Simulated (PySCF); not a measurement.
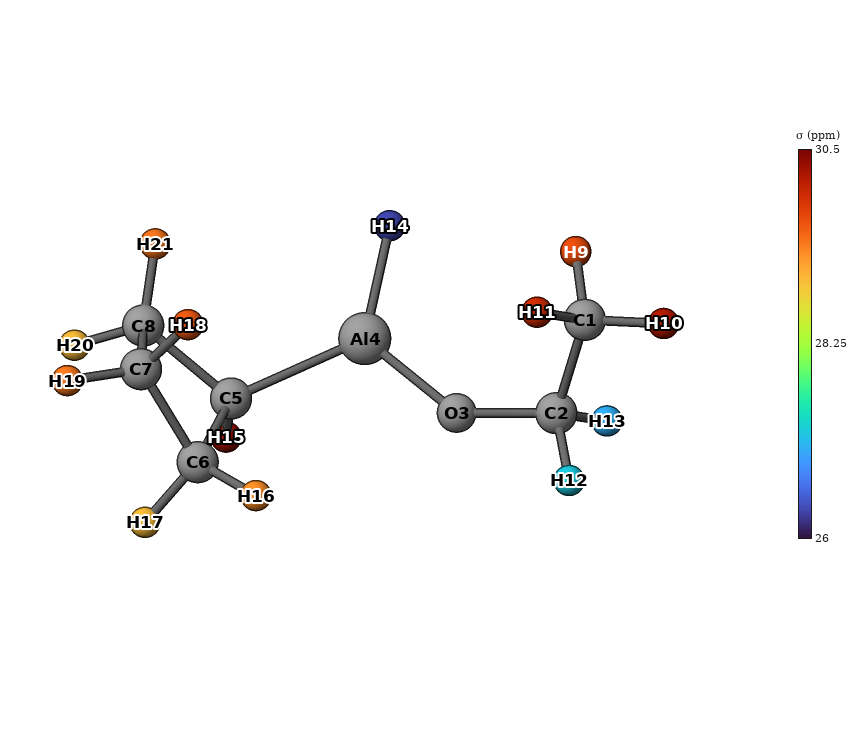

Atoms are coloured by their isotropic NMR shieldings (H only, the others grey). Computed geometry: PBE0-D3(BJ)/def2-SVP optimisation. No frequency run is at hand to confirm it as a minimum. Method: GIAO PBE0/pcSseg-1 NMR shielding, non-relativistic, gas phase (PySCF 2.14.0).

Q: Which H atom is the most shielded (lowest chemical shift)?

A: H15 (30.28 ppm).

Q: Which H atom is the least shielded (highest chemical shift)?

A: H14 (26.34 ppm).

Q: How wide is the range of H shifts?

A: 3.94 ppm.

List the isotropic NMR shieldings of the H atoms.

```
atom  σ (ppm)
  H9    29.68
 H10    30.14
 H11    29.95
 H12    27.24
 H13    27.05
 H14    26.34
 H15    30.28
 H16    29.28
 H17    28.98
 H18    29.59
 H19    29.40
 H20    29.00
 H21    29.41
```

Time and hardware: the PBE0/pcSseg-1 NMR shielding run behind this (21 atoms in its input) took 38 s of wall time on one thread (processor not recorded).
